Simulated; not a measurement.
Molecular dynamics of SnH3ClO (part 1 of 2)

The run: molecular dynamics of SnH3ClO. Method and program: RKS B3LYP-D4/def2-SVP.

One setting was made poor on purpose. It belongs to a series of runs on one base structure; here: dynamics from the start. Figures and captions count atoms from 1; the log counts them from 0 in places.

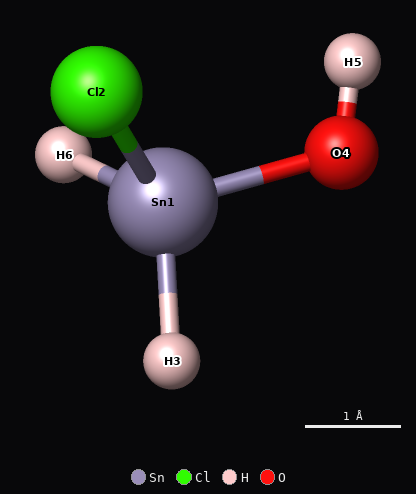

**Figure 1.** The input geometry (ball-and-stick view, seen at a tilt; atoms are numbered from 1 in the order of the input). Sticks mark near contacts. Bond lengths as drawn: Cl–Sn 2.37 Å, H–O 0.97 Å, H–Sn 1.71 to 1.72 Å and O–Sn 1.99 Å.

### Input
```yaml
crystal:
  periodic: [false, false, false]
  atoms:
    - { symbol: Sn, position_ang: [0.017972, -0.098764, -0.082491] }
    - { symbol: Cl, position_ang: [-0.140722, 0.049985, 2.280042] }
    - { symbol: H, position_ang: [1.648253, 0.105333, -0.545522] }
    - { symbol: O, position_ang: [-0.909306, 1.481981, -0.849495] }
    - { symbol: H, position_ang: [-1.82667, 1.564877, -0.552182] }
    - { symbol: H, position_ang: [-0.772426, -1.555212, -0.526952] }
basis:
  gaussian: { orbitals: def2-SVP }
hamiltonian:
  xc: b3lyp
  dispersion: d4
md:
  timestep: 3.0
  n_steps: 40
  ensemble: nve
  temperature: 3000.0
  initial_velocities: maxwell_boltzmann
  seed: 960577
```

Hardware: 1 thread of Intel Xeon (Granite Rapids), 16 GiB of memory available, shared host.

Run as:
```bash
dft run input.yaml --threads 1 --pin off --max-ram 2048MiB --backend cpu --events-out ev --progress --plain --runs-dir out
```

### What the program printed
```
Engine: dft, x86_64-unknown-linux-gnu
Functional definition: B3LYP
  parameter a0 = 0.2
  parameter ax = 0.72
  parameter ac = 0.81
  exchange = (1 - a0 - ax)*slater_x + ax*b88_x + a0*exact_x
  correlation = (1 - ac)*vwn_rpa_c + ac*lyp_c
841 factors; integrals over basis functions are off by at most 3.0e-4 eV
mean field evaluation 1: about -20442.1020 eV, gradient 5.5e1 eV
mean field evaluation 2: about -20404.0310 eV, gradient 1.4e2 eV
mean field evaluation 4: about -20447.5277 eV, gradient 8.0e0 eV
mean field evaluation 8: about -20447.7121 eV, gradient 5.5e-2 eV
mean field -20447.71214604 eV, -751.4395614100 hartree, gradient 8.5e-5 eV, S^2 0.000000; 0 other end points of the search recorded, 0 dependent functions left out
the calculation of the forces begins
reference -20447.71238098 eV, -751.4395700436 hartree; 25, 25 occupied and 48, 48 virtual orbitals, 841 factors
md step     0: t =     0.00 fs  T =  3000.0 K  F+E_penalty+E_count = -20447.89896310 eV  E_kin = 1.551120 eV  conserved = -20446.34784311 eV  (24 SCF iters)
these checks for a lower state are left out or cut short: starts, cluster_reference, orbital_swaps, neighbouring_geometries, increment
841 factors; integrals over basis functions are off by at most 8.6e-4 eV
mean field evaluation 16: about -20445.6306 eV, gradient 1.6e1 eV
mean field -20446.30426781 eV, -751.3878228393 hartree, gradient 1.2e-5 eV, S^2 0.000000; 0 other end points of the search recorded, 0 dependent functions left out
[... from here on the field's lines of each further geometry are left out, up to the last ...]
md step     1: t =     3.00 fs  T =  1773.1 K  F+E_penalty+E_count = -20446.49762870 eV  E_kin = 0.916758 eV  conserved = -20445.58087081 eV  (36 SCF iters, 13 dispersion substeps)
md step     2: t =     6.00 fs  T =  2805.2 K  F+E_penalty+E_count = -20447.39183364 eV  E_kin = 1.450385 eV  conserved = -20445.94144845 eV  (30 SCF iters, 13 dispersion substeps)
md step     3: t =     9.00 fs  T = 291393.8 K  F+E_penalty+E_count = -20432.01984014 eV  E_kin = 150.662240 eV  conserved = -20281.35759990 eV  (34 SCF iters, 13 dispersion substeps)
md step     4: t =    12.00 fs  T = 1274293.2 K  F+E_penalty+E_count = -20439.39732682 eV  E_kin = 658.860565 eV  conserved = -19780.53676231 eV  (50 SCF iters, 81 dispersion substeps)
md step     5: t =    15.00 fs  T = 1273543.5 K  F+E_penalty+E_count = -20438.82348027 eV  E_kin = 658.472926 eV  conserved = -19780.35055377 eV  (40 SCF iters, 125 dispersion substeps)
md step     6: t =    18.00 fs  T = 1274451.9 K  F+E_penalty+E_count = -20439.33343331 eV  E_kin = 658.942590 eV  conserved = -19780.39084365 eV  (49 SCF iters, 125 dispersion substeps)
md step     7: t =    21.00 fs  T = 1275780.6 K  F+E_penalty+E_count = -20440.90538368 eV  E_kin = 659.629621 eV  conserved = -19781.27576317 eV  (52 SCF iters, 125 dispersion substeps)
md step     8: t =    24.00 fs  T = 1275801.8 K  F+E_penalty+E_count = -20440.50488605 eV  E_kin = 659.640569 eV  conserved = -19780.86431737 eV  (42 SCF iters, 125 dispersion substeps)
md step     9: t =    27.00 fs  T = 1272560.0 K  F+E_penalty+E_count = -20437.69885560 eV  E_kin = 657.964410 eV  conserved = -19779.73444523 eV  (48 SCF iters, 125 dispersion substeps)
md step    10: t =    30.00 fs  T = 1269973.4 K  F+E_penalty+E_count = -20436.41008764 eV  E_kin = 656.627021 eV  conserved = -19779.78306653 eV  (69 SCF iters, 125 dispersion substeps)
md step    11: t =    33.00 fs  T = 1271355.9 K  F+E_penalty+E_count = -20437.10757073 eV  E_kin = 657.341867 eV  conserved = -19779.76570370 eV  (227 SCF iters, 125 dispersion substeps)
md step    12: t =    36.00 fs  T = 1273501.1 K  F+E_penalty+E_count = -20439.19039482 eV  E_kin = 658.450981 eV  conserved = -19780.73941412 eV  (146 SCF iters, 125 dispersion substeps)
md step    13: t =    39.00 fs  T = 1273447.5 K  F+E_penalty+E_count = -20439.23947784 eV  E_kin = 658.423303 eV  conserved = -19780.81617479 eV  (134 SCF iters, 125 dispersion substeps)
md step    14: t =    42.00 fs  T = 1270978.7 K  F+E_penalty+E_count = -20437.05115113 eV  E_kin = 657.146816 eV  conserved = -19779.90433501 eV  (127 SCF iters, 125 dispersion substeps)
md step    15: t =    45.00 fs  T = 1269208.2 K  F+E_penalty+E_count = -20436.15098668 eV  E_kin = 656.231401 eV  conserved = -19779.91958526 eV  (124 SCF iters, 125 dispersion substeps)
md step    16: t =    48.00 fs  T = 1271285.8 K  F+E_penalty+E_count = -20437.20055818 eV  E_kin = 657.305601 eV  conserved = -19779.89495700 eV  (149 SCF iters, 125 dispersion substeps)
md step    17: t =    51.00 fs  T = 1273298.2 K  F+E_penalty+E_count = -20438.99962141 eV  E_kin = 658.346084 eV  conserved = -19780.65353726 eV  (127 SCF iters, 125 dispersion substeps)
md step    18: t =    54.00 fs  T = 1271037.2 K  F+E_penalty+E_count = -20437.84495430 eV  E_kin = 657.177059 eV  conserved = -19780.66789537 eV  (127 SCF iters, 125 dispersion substeps)
md step    19: t =    57.00 fs  T = 1269462.9 K  F+E_penalty+E_count = -20436.98034752 eV  E_kin = 656.363071 eV  conserved = -19780.61727692 eV  (146 SCF iters, 125 dispersion substeps)
md step    20: t =    60.00 fs  T = 1271656.0 K  F+E_penalty+E_count = -20438.23921475 eV  E_kin = 657.496995 eV  conserved = -19780.74221956 eV  (151 SCF iters, 125 dispersion substeps)
md step    21: t =    63.00 fs  T = 1276271.3 K  F+E_penalty+E_count = -20438.24695232 eV  E_kin = 659.883332 eV  conserved = -19778.36362055 eV  (180 SCF iters, 125 dispersion substeps)
md step    22: t =    66.00 fs  T = 1281155.2 K  F+E_penalty+E_count = -20434.13441563 eV  E_kin = 662.408499 eV  conserved = -19771.72591643 eV  (157 SCF iters, 125 dispersion substeps)
md step    23: t =    69.00 fs  T = 1277135.9 K  F+E_penalty+E_count = -20432.19098116 eV  E_kin = 660.330326 eV  conserved = -19771.86065545 eV  (401 SCF iters, 125 dispersion substeps)
md step    24: t =    72.00 fs  T = 1276480.2 K  F+E_penalty+E_count = -20431.99040188 eV  E_kin = 659.991293 eV  conserved = -19771.99910850 eV  (250 SCF iters, 125 dispersion substeps)
md step    25: t =    75.00 fs  T = 1276236.1 K  F+E_penalty+E_count = -20431.84440082 eV  E_kin = 659.865114 eV  conserved = -19771.97928731 eV  (254 SCF iters, 125 dispersion substeps)
md step    26: t =    78.00 fs  T = 1276302.0 K  F+E_penalty+E_count = -20431.90376048 eV  E_kin = 659.899193 eV  conserved = -19772.00456768 eV  (329 SCF iters, 125 dispersion substeps)
md step    27: t =    81.00 fs  T = 1276345.7 K  F+E_penalty+E_count = -20431.92488305 eV  E_kin = 659.921786 eV  conserved = -19772.00309684 eV  (472 SCF iters, 125 dispersion substeps)
md step    28: t =    84.00 fs  T = 1276237.5 K  F+E_penalty+E_count = -20431.85632022 eV  E_kin = 659.865834 eV  conserved = -19771.99048663 eV  (392 SCF iters, 125 dispersion substeps)
md step    29: t =    87.00 fs  T = 1276275.4 K  F+E_penalty+E_count = -20431.87685944 eV  E_kin = 659.885432 eV  conserved = -19771.99142743 eV  (367 SCF iters, 125 dispersion substeps)
md step    30: t =    90.00 fs  T = 1276433.3 K  F+E_penalty+E_count = -20431.97197380 eV  E_kin = 659.967061 eV  conserved = -19772.00491306 eV  (345 SCF iters, 125 dispersion substeps)
md step    31: t =    93.00 fs  T = 1276411.1 K  F+E_penalty+E_count = -20431.95747142 eV  E_kin = 659.955606 eV  conserved = -19772.00186562 eV  (654 SCF iters, 125 dispersion substeps)
md step    32: t =    96.00 fs  T = 1276395.3 K  F+E_penalty+E_count = -20431.93261492 eV  E_kin = 659.947406 eV  conserved = -19771.98520882 eV  (390 SCF iters, 125 dispersion substeps)
md step    33: t =    99.00 fs  T = 1276576.1 K  F+E_penalty+E_count = -20432.05151748 eV  E_kin = 660.040911 eV  conserved = -19772.01060609 eV  (320 SCF iters, 111 dispersion substeps)
md step    34: t =   102.00 fs  T = 1276528.4 K  F+E_penalty+E_count = -20432.01352164 eV  E_kin = 660.016253 eV  conserved = -19771.99726892 eV  (362 SCF iters, 111 dispersion substeps)
md step    35: t =   105.00 fs  T = 1276429.4 K  F+E_penalty+E_count = -20431.95529933 eV  E_kin = 659.965043 eV  conserved = -19771.99025616 eV  (363 SCF iters, 111 dispersion substeps)
md step    36: t =   108.00 fs  T = 1276481.2 K  F+E_penalty+E_count = -20431.98837773 eV  E_kin = 659.991821 eV  conserved = -19771.99655685 eV  (366 SCF iters, 111 dispersion substeps)
md step    37: t =   111.00 fs  T = 1276501.0 K  F+E_penalty+E_count = -20432.01264478 eV  E_kin = 660.002081 eV  conserved = -19772.01056373 eV  (294 SCF iters, 111 dispersion substeps)
md step    38: t =   114.00 fs  T = 1276285.9 K  F+E_penalty+E_count = -20431.87758723 eV  E_kin = 659.890873 eV  conserved = -19771.98671374 eV  (247 SCF iters, 111 dispersion substeps)
md step    39: t =   117.00 fs  T = 1276261.1 K  F+E_penalty+E_count = -20431.87790389 eV  E_kin = 659.878020 eV  conserved = -19771.99988390 eV  (361 SCF iters, 111 dispersion substeps)
the calculation of the forces begins
reference -20431.80057779 eV, -750.8548220621 hartree; 25, 25 occupied and 48, 48 virtual orbitals, 830 factors
830 factors; integrals over basis functions are off by at most 3.1e-4 eV
mean field evaluation 1248: about -20431.7996 eV, gradient 4.6e-2 eV
mean field evaluation 1280: about -20431.8000 eV, gradient 1.8e-2 eV
mean field evaluation 1312: about -20431.8001 eV, gradient 1.4e-3 eV
mean field evaluation 1344: about -20431.7845 eV, gradient 5.6e-1 eV
mean field -20431.80003135 eV, -750.8548019806 hartree, gradient 2.4e-10 eV, S^2 0.000000; 8 other end points of the search recorded, 0 dependent functions left out
the calculation of the forces begins
reference -20431.80057779 eV, -750.8548220621 hartree; 25, 25 occupied and 48, 48 virtual orbitals, 830 factors
md step    40: t =   120.00 fs  T = 1276290.7 K  F+E_penalty+E_count = -20431.89792465 eV  E_kin = 659.893363 eV  conserved = -19772.00456189 eV  (602 SCF iters, 111 dispersion substeps)
```

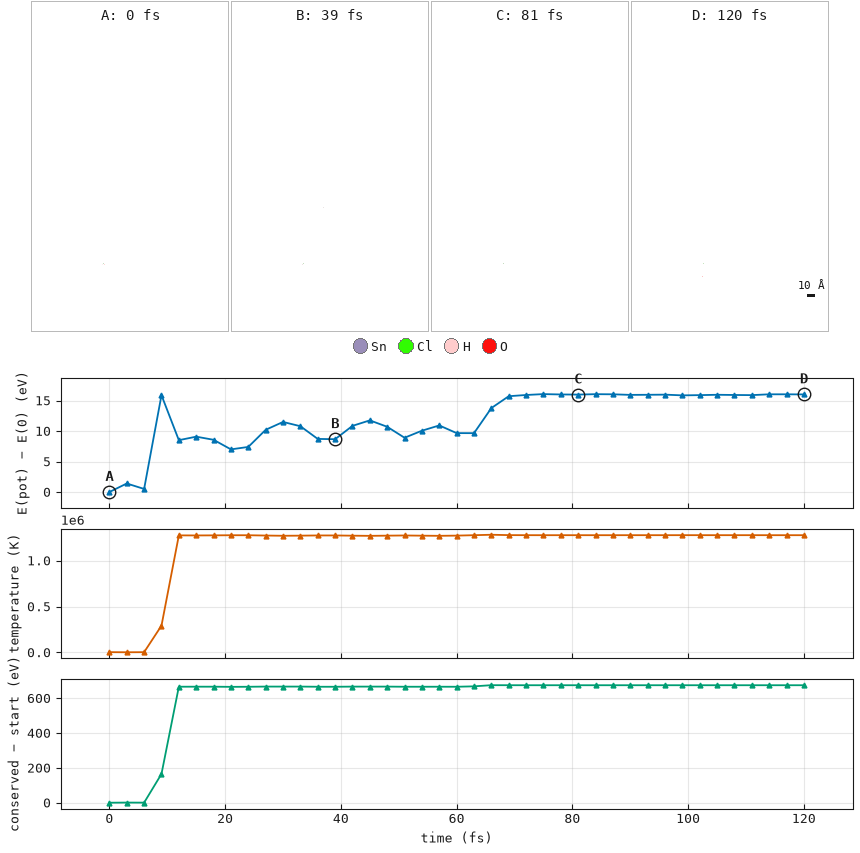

**Figure 2.** Frames of the molecular dynamics (ball-and-stick, seen at a tilt) above the curves, on which the letters mark them. The trajectory kept here has 41 frames over 120 fs. The temperature starts at 3000 K, ranges from 1773 to 1281155 K and averages 1276414 K over the second half. The potential energy ends 16.001 eV above its first value. The conserved quantity stays within 670 eV. After an unweighted best fit of the last frame on the first, the root-mean-square displacement is 145.07 Å, and H5 has moved furthest (323.67 Å).

```
Total energy: -20431.89847109 eV, -750.8584195745 hartree
Atom 0 at     0.192440    -0.426051     0.053810 Å, force     0.361490    -1.076625    -1.610969 eV/Å
Atom 1 at    -0.289491     0.204092     2.186495 Å, force    -0.449742     0.845170     1.994909 eV/Å
Atom 2 at     9.783577     1.695975   -13.932774 Å, force     0.000136    -0.000042     0.000340 eV/Å
Atom 3 at    21.361673    -0.020211     0.748159 Å, force    -0.000304     0.000026    -0.000301 eV/Å
Atom 4 at  -379.594243    57.559933   -26.408664 Å, force     0.000009    -0.000002    -0.000000 eV/Å
Atom 5 at     0.059629    -2.173934     0.596832 Å, force     0.088410     0.231473    -0.383979 eV/Å
Dipole moment:    -7.560033     1.000080    -1.145856 e Å
```

### Trajectory as extended XYZ (Å, eV, eV/Å), 41 frames, from step=0 to step=40
```
6
Properties=species:S:1:pos:R:3:forces:R:3 step=0 time_fs=0.0 energy=-20447.89896 temperature=3000.0
Sn    0.0180   -0.0988   -0.0825    0.0147   0.0009  -0.0104
Cl   -0.1407    0.0500    2.2800   -0.0022   0.0014   0.0015
H     1.6483    0.1053   -0.5455   -0.0113   0.0010   0.0039
O    -0.9093    1.4820   -0.8495   -0.0023   0.0010   0.0030
H    -1.8267    1.5649   -0.5522    0.0048  -0.0030   0.0005
H    -0.7724   -1.5552   -0.5270   -0.0037  -0.0015   0.0016
6
Properties=species:S:1:pos:R:3:forces:R:3 step=1 time_fs=3.0 energy=-20446.49763 temperature=1773.1
Sn    0.0240   -0.1083   -0.0749   -1.1238   0.3170  -0.8900
Cl   -0.1454    0.0545    2.2611    0.0966   0.0138   0.2987
H     1.5850    0.1560   -0.7146    0.0876  -0.0112   0.1557
O    -0.9210    1.5363   -0.8521   -5.0891   0.2252   1.2499
H    -2.1616    1.7100   -0.6010    5.7781  -1.1296  -0.9480
H    -0.7407   -1.6508   -0.4907    0.2506   0.5848   0.1337
6
Properties=species:S:1:pos:R:3:forces:R:3 step=2 time_fs=6.0 energy=-20447.39183 temperature=2805.2
Sn    0.0293   -0.1176   -0.0680   -1.3614   1.1866  -1.8078
Cl   -0.1498    0.0591    2.2429    0.1566   0.0579   0.5937
H     1.5293    0.2057   -0.8703   -0.1119  -0.0896   0.4359
O    -0.9605    1.5920   -0.8480   -2.1889  -0.8343   0.7649
H    -1.9978    1.7578   -0.7318    3.3131  -0.9526  -0.0813
H    -0.6873   -1.6960   -0.4429    0.1925   0.6320   0.0945
6
Properties=species:S:1:pos:R:3:forces:R:3 step=3 time_fs=9.0 energy=-20432.01984 temperature=291393.8
Sn    0.0336   -0.1260   -0.0625   -1.2948   2.3772  -2.4075
Cl   -0.1538    0.0638    2.2262    0.1845   0.1361   0.8078
H     1.4639    0.2476   -0.9884   -0.1817  -0.1242   0.6552
O    -1.0117    1.6430   -0.8397  125.2547 -20.4405   7.4372
H    -1.5492    1.7236   -0.8695  -123.8290  17.9183  -6.4153
H    -0.6173   -1.6867   -0.3869   -0.1336   0.1333  -0.0774
6
Properties=species:S:1:pos:R:3:forces:R:3 step=4 time_fs=12.0 energy=-20439.39733 temperature=1274293.2
Sn    0.0369   -0.1327   -0.0586    0.0514  -0.2225  -0.5576
Cl   -0.1573    0.0688    2.2114    0.1755   0.0471   1.3198
H     1.3828    0.2788   -1.0500    0.7845  -0.1390   0.0515
O    -0.3832    1.5831   -0.7910   -0.6672   0.8877  -0.5484
H   -11.7680    3.2330   -1.5599    0.0102  -0.0017   0.0007
H    -0.5587   -1.6658   -0.3376   -0.3543  -0.5716  -0.2660
6
Properties=species:S:1:pos:R:3:forces:R:3 step=5 time_fs=15.0 energy=-20438.82348 temperature=1273543.5
Sn    0.0402   -0.1396   -0.0552   -0.5634  -3.6453   1.0777
Cl   -0.1605    0.0740    2.1999   -0.0387   0.0454   1.5789
H     1.3694    0.2981   -1.1072    0.8541   0.3556  -0.3498
O     0.2418    1.5281   -0.7453    0.2114   3.6680  -2.0064
H   -21.9860    4.7422   -2.2501    0.0028  -0.0005   0.0002
H    -0.5308   -1.6942   -0.3112   -0.4661  -0.4232  -0.3007
6
Properties=species:S:1:pos:R:3:forces:R:3 step=6 time_fs=18.0 energy=-20439.33343 temperature=1274451.9
Sn    0.0432   -0.1491   -0.0510    0.1410  -1.3799   0.0109
Cl   -0.1637    0.0793    2.1922   -0.3448   0.2070   1.5954
H     1.4296    0.3480   -1.1947    0.0394   2.8499   0.1790
O     0.8679    1.4929   -0.7105    0.9597  -1.4829  -1.5665
H   -32.2037    6.2513   -2.9404    0.0016  -0.0003   0.0001
H    -0.5429   -1.7592   -0.3107   -0.7968  -0.1938  -0.2189
6
Properties=species:S:1:pos:R:3:forces:R:3 step=7 time_fs=21.0 energy=-20440.90538 temperature=1275780.6
Sn    0.0462   -0.1596   -0.0468   -0.4128   1.1814  -1.2877
Cl   -0.1677    0.0851    2.1885   -0.1453   0.1075   1.8769
H     1.4933    0.6435   -1.2668    1.4597   1.5596  -1.0035
O     1.4992    1.4497   -0.6842   -1.2852  -2.6934   0.3469
H   -42.4213    7.7604   -3.6307    0.0008  -0.0002   0.0001
H    -0.6238   -1.8409   -0.3291    0.3829  -0.1549   0.0673
6
Properties=species:S:1:pos:R:3:forces:R:3 step=8 time_fs=24.0 energy=-20440.50489 temperature=1275801.8
Sn    0.0489   -0.1693   -0.0436    0.9973   0.3800  -2.1039
Cl   -0.1722    0.0911    2.1893   -0.1980   0.1159   1.9086
H     1.6837    1.0738   -1.4262   -0.1798  -0.0453  -2.0561
O     2.1236    1.3919   -0.6561   -1.1564  -1.1638   2.0608
H   -52.6389    9.2695   -4.3209    0.0005  -0.0001   0.0000
H    -0.6719   -1.9365   -0.3418    0.5364   0.7132   0.1906
6
Properties=species:S:1:pos:R:3:forces:R:3 step=9 time_fs=27.0 energy=-20437.69886 temperature=1272560.0
Sn    0.0524   -0.1787   -0.0418    0.8381  -0.4133  -2.2423
Cl   -0.1771    0.0974    2.1948   -0.2402   0.1187   1.8830
H     1.8585    1.5004   -1.7637    3.5180  -0.5229   4.2554
O     2.7417    1.3278   -0.6167   -4.5842  -0.0990  -4.1521
H   -62.8563   10.7786   -5.0112    0.0003  -0.0001   0.0000
H    -0.6740   -1.9712   -0.3381    0.4679   0.9166   0.2559
```

Run time: the B3LYP-D4/def2-SVP dynamics run behind this (6 atoms in its input) needed 4 min on one thread of Intel Xeon 6975P-C (Granite Rapids). The machine was shared with other jobs. The program was a development build.
